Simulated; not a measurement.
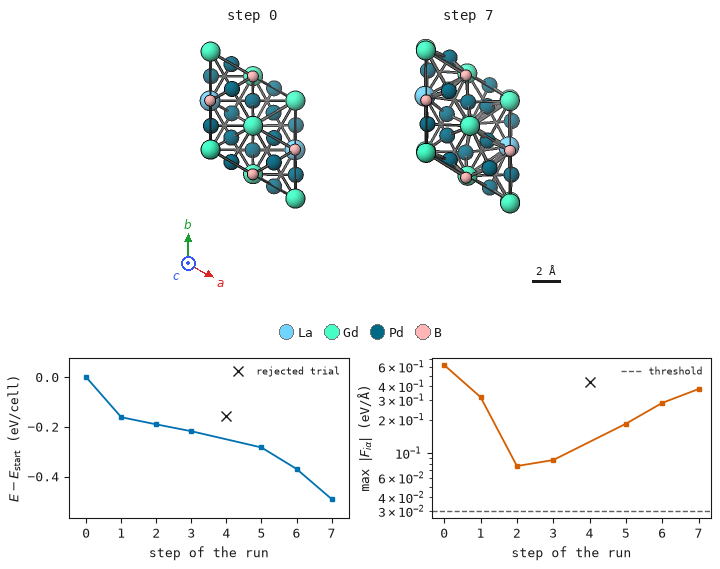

First and last geometry of a relaxation of crystalline LaGd3B4Pd12 (a generated structure, set up in P1), with the history of the run. A ball-and-stick model of the cell of the calculation, seen along the c axis.

Theory: DFT PBE, scalar-relativistic, plane waves, PAW. Set-up: plane-wave cutoff 420 eV; k-point mesh 4 × 4 × 4; occupations gaussian; smearing width 0.05 eV; collinear spin; cell and atoms relaxed; force threshold 0.03 eV/Å; at most 45 steps.

> What do the curves and the structures tell?

The run was cut off at its time limit before the relaxation converged, so the last structure is only a point on the way. A Pd atom moves most relative to the cell: 0.40 Å along [−1 3 1]. By element the largest moves are Pd 0.40 Å, B 0.29 Å, La 0.25 Å, Gd 0.17 Å. The drawn cell changes as follows: a 7.545 → 7.497 Å (−0.6 %), b 7.545 → 7.858 Å (+4.1 %), c 7.545 → 7.312 Å (−3.1 %), α 109.5° → 110.0°, β 109.5° → 107.9°, γ 109.5° → 111.2°; the volume changes by −0.6 %. Near-neighbour distances that change, for instance: B–La 3.735 → 3.267 Å, B–La 3.792 → 3.431 Å, B–La 3.770 → 4.131 Å, Gd–Pd 3.057 → 3.387 Å. Among the angles between lasting bonds that change: Pd–B–Pd 91.0° → 116.5°, B–Pd–B 177.0° → 151.6°, Pd–B–Pd 178.2° → 153.2°. Over 6 accepted moves (7 points after the start) the energy falls by 0.490 eV per cell of the calculation. Largest force component: 0.62 eV/Å at the start, 0.38 eV/Å at the end. Pressure: 0.06 GPa at the start and 0.10 GPa at the end. The line search rejected the trial step at point 4 of the run. Cost: 25 min on 8 threads of Arm Neoverse V1, on a shared host, peak memory 4.7 GiB.
